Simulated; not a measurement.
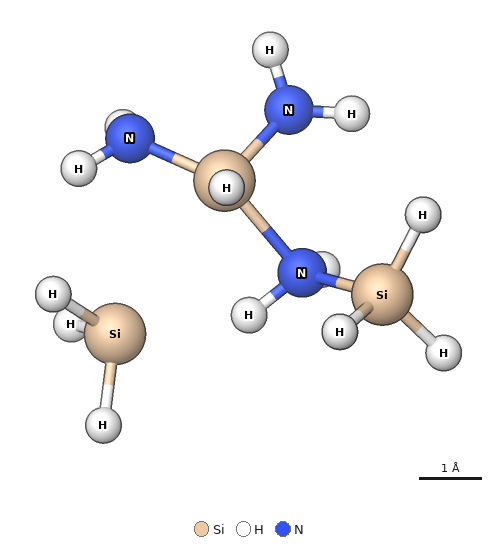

**Figure 1.** The input geometry (ball-and-stick view, seen at a tilt). Bond lengths as drawn: H–N 1.02 to 1.10 Å, H–Si 1.50 to 1.53 Å and N–Si 1.75 to 2.00 Å.

**Molecular dynamics, with input and output: Si3N3H13 (part 1 of 5)**

System: Si3N3H13.
Method: RKS PBE/def2-SVP.

It belongs to a series of runs on one base structure; here: dynamics from the highest image of the converged band.

### Input
```yaml
crystal:
  periodic: [false, false, false]
  atoms:
    - { symbol: Si, position_ang: [0.205695, -0.308853, 0.052173] }
    - { symbol: Si, position_ang: [-0.349864, 0.539493, 2.948527] }
    - { symbol: H, position_ang: [-1.869107, 0.468833, 3.072798] }
    - { symbol: H, position_ang: [0.107916, 0.542899, 4.405239] }
    - { symbol: H, position_ang: [-0.140896, 2.001733, 2.552222] }
    - { symbol: H, position_ang: [1.521381, 0.409442, 0.064554] }
    - { symbol: "N", position_ang: [-1.076706, 0.861095, -0.149685] }
    - { symbol: H, position_ang: [-2.025297, 0.478131, -0.229922] }
    - { symbol: H, position_ang: [-1.083975, 1.631386, 0.53056] }
    - { symbol: "N", position_ang: [-0.192542, -1.353431, -1.293167] }
    - { symbol: H, position_ang: [0.358736, -2.182809, -1.521411] }
    - { symbol: H, position_ang: [-0.531907, -0.898242, -2.144547] }
    - { symbol: "N", position_ang: [0.771699, -1.873092, 1.159192] }
    - { symbol: H, position_ang: [0.0797, -2.635941, 1.073864] }
    - { symbol: Si, position_ang: [2.511939, -2.396613, 1.063416] }
    - { symbol: H, position_ang: [2.668924, -3.730083, 1.732216] }
    - { symbol: H, position_ang: [2.895859, -2.487245, -0.384478] }
    - { symbol: H, position_ang: [3.303127, -1.340814, 1.767372] }
    - { symbol: H, position_ang: [0.51572, -1.283189, 2.057477] }
basis:
  gaussian: { orbitals: def2-SVP }
hamiltonian:
  xc: pbe
md:
  timestep: 0.5
  n_steps: 200
  ensemble: nve
  temperature: 300.0
  initial_velocities: maxwell_boltzmann
  seed: 9179
```

Run on 4 threads of Intel Xeon @ 2.50GHz (Skylake/Cascade Lake), 12 GiB of memory available, shared host.

Run as:
```bash
dft run input.yaml --threads 4 --pin off --max-ram 5120MiB --backend cpu --events-out ev --progress --plain --runs-dir out
```

### What the program printed
```
Engine: dft, x86_64-unknown-linux-gnu
Functional definition: PBE
  parameter kappa = 0.804
  parameter beta = 0.06672455060314922
  exchange = pbe_x(kappa = kappa, mu = beta*pi^2/3)
  correlation = pbe_c(beta = beta)
1858 factors; their error is unknown
mean field evaluation 1: about -28267.3462 eV, gradient 9.4e1 eV
mean field evaluation 2: about -28167.1079 eV, gradient 1.9e2 eV
mean field evaluation 4: about -28284.5715 eV, gradient 2.0e1 eV
mean field evaluation 8: about -28285.6921 eV, gradient 2.4e-1 eV
mean field evaluation 16: about -28285.5588 eV, gradient 3.5e-3 eV
mean field -28285.55878820 eV, -1039.4751128260 hartree, gradient 5.1e-5 eV, S^2 0.000000; 0 other end points of the search recorded, 0 dependent functions left out
the calculation of the forces begins
reference -28285.55883845 eV, -1039.4751146725 hartree; 38, 38 occupied and 123, 123 virtual orbitals, 1858 factors
md step     0: t =     0.00 fs  T =   300.0 K  F+E_penalty+E_count = -28285.55878820 eV  E_kin = 0.659226 eV  conserved = -28284.89956221 eV  (33 SCF iters)
these checks for a lower state are left out or cut short: starts, cluster_reference, orbital_swaps, neighbouring_geometries, increment
1858 factors; their error is unknown
mean field -28285.54710832 eV, -1039.4746835984 hartree, gradient 1.4e-5 eV, S^2 0.000000; 0 other end points of the search recorded, 0 dependent functions left out
the calculation of the forces begins
reference -28285.54715856 eV, -1039.4746854446 hartree; 38, 38 occupied and 123, 123 virtual orbitals, 1858 factors
md step     1: t =     0.50 fs  T =   294.8 K  F+E_penalty+E_count = -28285.54710832 eV  E_kin = 0.647707 eV  conserved = -28284.89940094 eV  (32 SCF iters)
[... from here on the SCF iterations and repeated set-up lines of each step are left out, up to the last step ...]
md step     2: t =     1.00 fs  T =   280.3 K  F+E_penalty+E_count = -28285.51489602 eV  E_kin = 0.615995 eV  conserved = -28284.89890065 eV  (33 SCF iters)
md step     3: t =     1.50 fs  T =   260.3 K  F+E_penalty+E_count = -28285.47012427 eV  E_kin = 0.571883 eV  conserved = -28284.89824121 eV  (32 SCF iters)
md step     4: t =     2.00 fs  T =   239.2 K  F+E_penalty+E_count = -28285.42322549 eV  E_kin = 0.525573 eV  conserved = -28284.89765282 eV  (33 SCF iters)
md step     5: t =     2.50 fs  T =   221.3 K  F+E_penalty+E_count = -28285.38351337 eV  E_kin = 0.486194 eV  conserved = -28284.89731900 eV  (31 SCF iters)
md step     6: t =     3.00 fs  T =   208.9 K  F+E_penalty+E_count = -28285.35630945 eV  E_kin = 0.459004 eV  conserved = -28284.89730538 eV  (33 SCF iters)
md step     7: t =     3.50 fs  T =   202.2 K  F+E_penalty+E_count = -28285.34189339 eV  E_kin = 0.444345 eV  conserved = -28284.89754798 eV  (31 SCF iters)
md step     8: t =     4.00 fs  T =   199.6 K  F+E_penalty+E_count = -28285.33645722 eV  E_kin = 0.438551 eV  conserved = -28284.89790639 eV  (32 SCF iters)
md step     9: t =     4.50 fs  T =   198.5 K  F+E_penalty+E_count = -28285.33430835 eV  E_kin = 0.436082 eV  conserved = -28284.89822671 eV  (31 SCF iters)
md step    10: t =     5.00 fs  T =   196.6 K  F+E_penalty+E_count = -28285.33031651 eV  E_kin = 0.431927 eV  conserved = -28284.89838922 eV  (31 SCF iters)
md step    11: t =     5.50 fs  T =   192.7 K  F+E_penalty+E_count = -28285.32183511 eV  E_kin = 0.423500 eV  conserved = -28284.89833525 eV  (32 SCF iters)
md step    12: t =     6.00 fs  T =   187.3 K  F+E_penalty+E_count = -28285.30960837 eV  E_kin = 0.411515 eV  conserved = -28284.89809315 eV  (32 SCF iters)
md step    13: t =     6.50 fs  T =   181.8 K  F+E_penalty+E_count = -28285.29729159 eV  E_kin = 0.399505 eV  conserved = -28284.89778621 eV  (31 SCF iters)
md step    14: t =     7.00 fs  T =   178.4 K  F+E_penalty+E_count = -28285.28952243 eV  E_kin = 0.391932 eV  conserved = -28284.89759022 eV  (31 SCF iters)
md step    15: t =     7.50 fs  T =   178.2 K  F+E_penalty+E_count = -28285.28920710 eV  E_kin = 0.391558 eV  conserved = -28284.89764896 eV  (31 SCF iters)
md step    16: t =     8.00 fs  T =   180.9 K  F+E_penalty+E_count = -28285.29538887 eV  E_kin = 0.397416 eV  conserved = -28284.89797254 eV  (31 SCF iters)
md step    17: t =     8.50 fs  T =   184.2 K  F+E_penalty+E_count = -28285.30311205 eV  E_kin = 0.404691 eV  conserved = -28284.89842142 eV  (32 SCF iters)
md step    18: t =     9.00 fs  T =   185.1 K  F+E_penalty+E_count = -28285.30557468 eV  E_kin = 0.406802 eV  conserved = -28284.89877300 eV  (31 SCF iters)
md step    19: t =     9.50 fs  T =   181.4 K  F+E_penalty+E_count = -28285.29750190 eV  E_kin = 0.398656 eV  conserved = -28284.89884607 eV  (32 SCF iters)
md step    20: t =    10.00 fs  T =   172.6 K  F+E_penalty+E_count = -28285.27793141 eV  E_kin = 0.379347 eV  conserved = -28284.89858464 eV  (32 SCF iters)
md step    21: t =    10.50 fs  T =   160.6 K  F+E_penalty+E_count = -28285.25105200 eV  E_kin = 0.352967 eV  conserved = -28284.89808490 eV  (33 SCF iters)
md step    22: t =    11.00 fs  T =   148.9 K  F+E_penalty+E_count = -28285.22472043 eV  E_kin = 0.327172 eV  conserved = -28284.89754813 eV  (32 SCF iters)
md step    23: t =    11.50 fs  T =   141.1 K  F+E_penalty+E_count = -28285.20734999 eV  E_kin = 0.310159 eV  conserved = -28284.89719071 eV  (33 SCF iters)
md step    24: t =    12.00 fs  T =   139.9 K  F+E_penalty+E_count = -28285.20455494 eV  E_kin = 0.307407 eV  conserved = -28284.89714804 eV  (32 SCF iters)
md step    25: t =    12.50 fs  T =   145.4 K  F+E_penalty+E_count = -28285.21703142 eV  E_kin = 0.319611 eV  conserved = -28284.89742018 eV  (32 SCF iters)
md step    26: t =    13.00 fs  T =   155.9 K  F+E_penalty+E_count = -28285.24050387 eV  E_kin = 0.342610 eV  conserved = -28284.89789341 eV  (33 SCF iters)
md step    27: t =    13.50 fs  T =   168.0 K  F+E_penalty+E_count = -28285.26747387 eV  E_kin = 0.369071 eV  conserved = -28284.89840316 eV  (33 SCF iters)
md step    28: t =    14.00 fs  T =   177.9 K  F+E_penalty+E_count = -28285.28979852 eV  E_kin = 0.390999 eV  conserved = -28284.89880000 eV  (33 SCF iters)
md step    29: t =    14.50 fs  T =   183.0 K  F+E_penalty+E_count = -28285.30111271 eV  E_kin = 0.402137 eV  conserved = -28284.89897603 eV  (33 SCF iters)
md step    30: t =    15.00 fs  T =   181.9 K  F+E_penalty+E_count = -28285.29857374 eV  E_kin = 0.399692 eV  conserved = -28284.89888144 eV  (33 SCF iters)
md step    31: t =    15.50 fs  T =   175.3 K  F+E_penalty+E_count = -28285.28366037 eV  E_kin = 0.385124 eV  conserved = -28284.89853660 eV  (33 SCF iters)
md step    32: t =    16.00 fs  T =   165.5 K  F+E_penalty+E_count = -28285.26179870 eV  E_kin = 0.363750 eV  conserved = -28284.89804899 eV  (33 SCF iters)
md step    33: t =    16.50 fs  T =   156.1 K  F+E_penalty+E_count = -28285.24063352 eV  E_kin = 0.343040 eV  conserved = -28284.89759373 eV  (33 SCF iters)
md step    34: t =    17.00 fs  T =   150.1 K  F+E_penalty+E_count = -28285.22725760 eV  E_kin = 0.329904 eV  conserved = -28284.89735337 eV  (33 SCF iters)
md step    35: t =    17.50 fs  T =   149.3 K  F+E_penalty+E_count = -28285.22540944 eV  E_kin = 0.327987 eV  conserved = -28284.89742206 eV  (33 SCF iters)
md step    36: t =    18.00 fs  T =   153.0 K  F+E_penalty+E_count = -28285.23404738 eV  E_kin = 0.336297 eV  conserved = -28284.89775068 eV  (33 SCF iters)
md step    37: t =    18.50 fs  T =   159.3 K  F+E_penalty+E_count = -28285.24813366 eV  E_kin = 0.349967 eV  conserved = -28284.89816695 eV  (31 SCF iters)
md step    38: t =    19.00 fs  T =   165.1 K  F+E_penalty+E_count = -28285.26126329 eV  E_kin = 0.362791 eV  conserved = -28284.89847188 eV  (31 SCF iters)
md step    39: t =    19.50 fs  T =   168.5 K  F+E_penalty+E_count = -28285.26873281 eV  E_kin = 0.370197 eV  conserved = -28284.89853579 eV  (32 SCF iters)
md step    40: t =    20.00 fs  T =   168.9 K  F+E_penalty+E_count = -28285.26955555 eV  E_kin = 0.371205 eV  conserved = -28284.89835089 eV  (33 SCF iters)
md step    41: t =    20.50 fs  T =   167.7 K  F+E_penalty+E_count = -28285.26658439 eV  E_kin = 0.368556 eV  conserved = -28284.89802796 eV  (32 SCF iters)
md step    42: t =    21.00 fs  T =   167.0 K  F+E_penalty+E_count = -28285.26480736 eV  E_kin = 0.367068 eV  conserved = -28284.89773924 eV  (32 SCF iters)
md step    43: t =    21.50 fs  T =   168.9 K  F+E_penalty+E_count = -28285.26867782 eV  E_kin = 0.371040 eV  conserved = -28284.89763741 eV  (33 SCF iters)
md step    44: t =    22.00 fs  T =   173.8 K  F+E_penalty+E_count = -28285.27973647 eV  E_kin = 0.381949 eV  conserved = -28284.89778778 eV  (33 SCF iters)
md step    45: t =    22.50 fs  T =   180.9 K  F+E_penalty+E_count = -28285.29558657 eV  E_kin = 0.397440 eV  conserved = -28284.89814705 eV  (33 SCF iters)
md step    46: t =    23.00 fs  T =   187.5 K  F+E_penalty+E_count = -28285.31056746 eV  E_kin = 0.411975 eV  conserved = -28284.89859234 eV  (32 SCF iters)
md step    47: t =    23.50 fs  T =   190.6 K  F+E_penalty+E_count = -28285.31770585 eV  E_kin = 0.418742 eV  conserved = -28284.89896396 eV  (32 SCF iters)
md step    48: t =    24.00 fs  T =   187.5 K  F+E_penalty+E_count = -28285.31119902 eV  E_kin = 0.412075 eV  conserved = -28284.89912426 eV  (31 SCF iters)
md step    49: t =    24.50 fs  T =   177.3 K  F+E_penalty+E_count = -28285.28862305 eV  E_kin = 0.389635 eV  conserved = -28284.89898854 eV  (32 SCF iters)
md step    50: t =    25.00 fs  T =   161.0 K  F+E_penalty+E_count = -28285.25224076 eV  E_kin = 0.353680 eV  conserved = -28284.89856112 eV  (32 SCF iters)
md step    51: t =    25.50 fs  T =   141.5 K  F+E_penalty+E_count = -28285.20886894 eV  E_kin = 0.310914 eV  conserved = -28284.89795498 eV  (32 SCF iters)
md step    52: t =    26.00 fs  T =   123.2 K  F+E_penalty+E_count = -28285.16806967 eV  E_kin = 0.270702 eV  conserved = -28284.89736725 eV  (32 SCF iters)
md step    53: t =    26.50 fs  T =   110.1 K  F+E_penalty+E_count = -28285.13905330 eV  E_kin = 0.242044 eV  conserved = -28284.89700960 eV  (33 SCF iters)
md step    54: t =    27.00 fs  T =   104.9 K  F+E_penalty+E_count = -28285.12740900 eV  E_kin = 0.230400 eV  conserved = -28284.89700885 eV  (32 SCF iters)
md step    55: t =    27.50 fs  T =   107.3 K  F+E_penalty+E_count = -28285.13316117 eV  E_kin = 0.235817 eV  conserved = -28284.89734368 eV  (31 SCF iters)
md step    56: t =    28.00 fs  T =   115.3 K  F+E_penalty+E_count = -28285.15113594 eV  E_kin = 0.253286 eV  conserved = -28284.89784967 eV  (31 SCF iters)
md step    57: t =    28.50 fs  T =   125.2 K  F+E_penalty+E_count = -28285.17347065 eV  E_kin = 0.275160 eV  conserved = -28284.89831037 eV  (32 SCF iters)
md step    58: t =    29.00 fs  T =   134.0 K  F+E_penalty+E_count = -28285.19295741 eV  E_kin = 0.294398 eV  conserved = -28284.89855899 eV  (31 SCF iters)
md step    59: t =    29.50 fs  T =   139.8 K  F+E_penalty+E_count = -28285.20564834 eV  E_kin = 0.307105 eV  conserved = -28284.89854355 eV  (31 SCF iters)
md step    60: t =    30.00 fs  T =   142.6 K  F+E_penalty+E_count = -28285.21169061 eV  E_kin = 0.313357 eV  conserved = -28284.89833362 eV  (31 SCF iters)
md step    61: t =    30.50 fs  T =   143.9 K  F+E_penalty+E_count = -28285.21428841 eV  E_kin = 0.316220 eV  conserved = -28284.89806813 eV  (32 SCF iters)
md step    62: t =    31.00 fs  T =   145.5 K  F+E_penalty+E_count = -28285.21756873 eV  E_kin = 0.319690 eV  conserved = -28284.89787863 eV  (32 SCF iters)
md step    63: t =    31.50 fs  T =   148.7 K  F+E_penalty+E_count = -28285.22453304 eV  E_kin = 0.326704 eV  conserved = -28284.89782948 eV  (31 SCF iters)
md step    64: t =    32.00 fs  T =   153.9 K  F+E_penalty+E_count = -28285.23599415 eV  E_kin = 0.338079 eV  conserved = -28284.89791485 eV  (31 SCF iters)
md step    65: t =    32.50 fs  T =   160.4 K  F+E_penalty+E_count = -28285.25060296 eV  E_kin = 0.352511 eV  conserved = -28284.89809158 eV  (32 SCF iters)
md step    66: t =    33.00 fs  T =   167.1 K  F+E_penalty+E_count = -28285.26552406 eV  E_kin = 0.367221 eV  conserved = -28284.89830258 eV  (33 SCF iters)
md step    67: t =    33.50 fs  T =   172.4 K  F+E_penalty+E_count = -28285.27740134 eV  E_kin = 0.378925 eV  conserved = -28284.89847612 eV  (32 SCF iters)
md step    68: t =    34.00 fs  T =   175.2 K  F+E_penalty+E_count = -28285.28354112 eV  E_kin = 0.385008 eV  conserved = -28284.89853305 eV  (31 SCF iters)
md step    69: t =    34.50 fs  T =   175.1 K  F+E_penalty+E_count = -28285.28313673 eV  E_kin = 0.384715 eV  conserved = -28284.89842219 eV  (31 SCF iters)
md step    70: t =    35.00 fs  T =   172.9 K  F+E_penalty+E_count = -28285.27799371 eV  E_kin = 0.379828 eV  conserved = -28284.89816606 eV  (31 SCF iters)
md step    71: t =    35.50 fs  T =   170.3 K  F+E_penalty+E_count = -28285.27213360 eV  E_kin = 0.374266 eV  conserved = -28284.89786737 eV  (32 SCF iters)
md step    72: t =    36.00 fs  T =   169.5 K  F+E_penalty+E_count = -28285.27016830 eV  E_kin = 0.372496 eV  conserved = -28284.89767183 eV  (31 SCF iters)
md step    73: t =    36.50 fs  T =   171.7 K  F+E_penalty+E_count = -28285.27506516 eV  E_kin = 0.377372 eV  conserved = -28284.89769281 eV  (32 SCF iters)
md step    74: t =    37.00 fs  T =   176.8 K  F+E_penalty+E_count = -28285.28643898 eV  E_kin = 0.388495 eV  conserved = -28284.89794433 eV  (33 SCF iters)
md step    75: t =    37.50 fs  T =   183.0 K  F+E_penalty+E_count = -28285.30037781 eV  E_kin = 0.402056 eV  conserved = -28284.89832192 eV  (32 SCF iters)
md step    76: t =    38.00 fs  T =   187.7 K  F+E_penalty+E_count = -28285.31106143 eV  E_kin = 0.412411 eV  conserved = -28284.89865054 eV  (33 SCF iters)
md step    77: t =    38.50 fs  T =   188.7 K  F+E_penalty+E_count = -28285.31343993 eV  E_kin = 0.414667 eV  conserved = -28284.89877317 eV  (32 SCF iters)
md step    78: t =    39.00 fs  T =   185.2 K  F+E_penalty+E_count = -28285.30562410 eV  E_kin = 0.406990 eV  conserved = -28284.89863456 eV  (32 SCF iters)
md step    79: t =    39.50 fs  T =   178.1 K  F+E_penalty+E_count = -28285.28975898 eV  E_kin = 0.391456 eV  conserved = -28284.89830283 eV  (32 SCF iters)
md step    80: t =    40.00 fs  T =   169.8 K  F+E_penalty+E_count = -28285.27100729 eV  E_kin = 0.373085 eV  conserved = -28284.89792249 eV  (32 SCF iters)
md step    81: t =    40.50 fs  T =   162.8 K  F+E_penalty+E_count = -28285.25533083 eV  E_kin = 0.357699 eV  conserved = -28284.89763203 eV  (33 SCF iters)
md step    82: t =    41.00 fs  T =   159.2 K  F+E_penalty+E_count = -28285.24735409 eV  E_kin = 0.349858 eV  conserved = -28284.89749622 eV  (34 SCF iters)
md step    83: t =    41.50 fs  T =   160.1 K  F+E_penalty+E_count = -28285.24928970 eV  E_kin = 0.351779 eV  conserved = -28284.89751085 eV  (32 SCF iters)
md step    84: t =    42.00 fs  T =   165.3 K  F+E_penalty+E_count = -28285.26091939 eV  E_kin = 0.363272 eV  conserved = -28284.89764766 eV  (33 SCF iters)
md step    85: t =    42.50 fs  T =   173.9 K  F+E_penalty+E_count = -28285.28002712 eV  E_kin = 0.382152 eV  conserved = -28284.89787552 eV  (32 SCF iters)
md step    86: t =    43.00 fs  T =   184.2 K  F+E_penalty+E_count = -28285.30296124 eV  E_kin = 0.404816 eV  conserved = -28284.89814554 eV  (32 SCF iters)
md step    87: t =    43.50 fs  T =   194.4 K  F+E_penalty+E_count = -28285.32550573 eV  E_kin = 0.427133 eV  conserved = -28284.89837322 eV  (32 SCF iters)
md step    88: t =    44.00 fs  T =   202.8 K  F+E_penalty+E_count = -28285.34419088 eV  E_kin = 0.445716 eV  conserved = -28284.89847473 eV  (32 SCF iters)
md step    89: t =    44.50 fs  T =   208.9 K  F+E_penalty+E_count = -28285.35754612 eV  E_kin = 0.459128 eV  conserved = -28284.89841778 eV  (32 SCF iters)
md step    90: t =    45.00 fs  T =   213.1 K  F+E_penalty+E_count = -28285.36652697 eV  E_kin = 0.468272 eV  conserved = -28284.89825474 eV  (32 SCF iters)
md step    91: t =    45.50 fs  T =   216.4 K  F+E_penalty+E_count = -28285.37369922 eV  E_kin = 0.475605 eV  conserved = -28284.89809397 eV  (32 SCF iters)
md step    92: t =    46.00 fs  T =   220.0 K  F+E_penalty+E_count = -28285.38156269 eV  E_kin = 0.483519 eV  conserved = -28284.89804348 eV  (32 SCF iters)
md step    93: t =    46.50 fs  T =   224.3 K  F+E_penalty+E_count = -28285.39092975 eV  E_kin = 0.492787 eV  conserved = -28284.89814243 eV  (32 SCF iters)
md step    94: t =    47.00 fs  T =   228.5 K  F+E_penalty+E_count = -28285.40035368 eV  E_kin = 0.502025 eV  conserved = -28284.89832873 eV  (32 SCF iters)
md step    95: t =    47.50 fs  T =   231.4 K  F+E_penalty+E_count = -28285.40706257 eV  E_kin = 0.508589 eV  conserved = -28284.89847321 eV  (32 SCF iters)
md step    96: t =    48.00 fs  T =   232.3 K  F+E_penalty+E_count = -28285.40891892 eV  E_kin = 0.510462 eV  conserved = -28284.89845728 eV  (32 SCF iters)
md step    97: t =    48.50 fs  T =   231.1 K  F+E_penalty+E_count = -28285.40618544 eV  E_kin = 0.507927 eV  conserved = -28284.89825890 eV  (32 SCF iters)
md step    98: t =    49.00 fs  T =   229.3 K  F+E_penalty+E_count = -28285.40184637 eV  E_kin = 0.503872 eV  conserved = -28284.89797438 eV  (33 SCF iters)
md step    99: t =    49.50 fs  T =   228.6 K  F+E_penalty+E_count = -28285.40017592 eV  E_kin = 0.502422 eV  conserved = -28284.89775345 eV  (33 SCF iters)
md step   100: t =    50.00 fs  T =   230.6 K  F+E_penalty+E_count = -28285.40451845 eV  E_kin = 0.506826 eV  conserved = -28284.89769244 eV  (31 SCF iters)
md step   101: t =    50.50 fs  T =   235.8 K  F+E_penalty+E_count = -28285.41582519 eV  E_kin = 0.518046 eV  conserved = -28284.89777887 eV  (31 SCF iters)
md step   102: t =    51.00 fs  T =   243.4 K  F+E_penalty+E_count = -28285.43277839 eV  E_kin = 0.534850 eV  conserved = -28284.89792863 eV  (33 SCF iters)
md step   103: t =    51.50 fs  T =   252.5 K  F+E_penalty+E_count = -28285.45299332 eV  E_kin = 0.554924 eV  conserved = -28284.89806957 eV  (33 SCF iters)
md step   104: t =    52.00 fs  T =   262.1 K  F+E_penalty+E_count = -28285.47411823 eV  E_kin = 0.575934 eV  conserved = -28284.89818462 eV  (31 SCF iters)
md step   105: t =    52.50 fs  T =   271.2 K  F+E_penalty+E_count = -28285.49418397 eV  E_kin = 0.595897 eV  conserved = -28284.89828654 eV  (32 SCF iters)
md step   106: t =    53.00 fs  T =   279.0 K  F+E_penalty+E_count = -28285.51149868 eV  E_kin = 0.613125 eV  conserved = -28284.89837348 eV  (32 SCF iters)
md step   107: t =    53.50 fs  T =   285.0 K  F+E_penalty+E_count = -28285.52469858 eV  E_kin = 0.626279 eV  conserved = -28284.89841955 eV  (31 SCF iters)
md step   108: t =    54.00 fs  T =   288.9 K  F+E_penalty+E_count = -28285.53312216 eV  E_kin = 0.634726 eV  conserved = -28284.89839648 eV  (31 SCF iters)
md step   109: t =    54.50 fs  T =   290.7 K  F+E_penalty+E_count = -28285.53717856 eV  E_kin = 0.638871 eV  conserved = -28284.89830733 eV  (31 SCF iters)
```

Cost: the PBE/def2-SVP dynamics run behind this (19 atoms in its input) took 13 min (wall time) on 4 threads of Intel Xeon Platinum 8259CL (Skylake/Cascade Lake). The machine was shared, and the program was a development build.
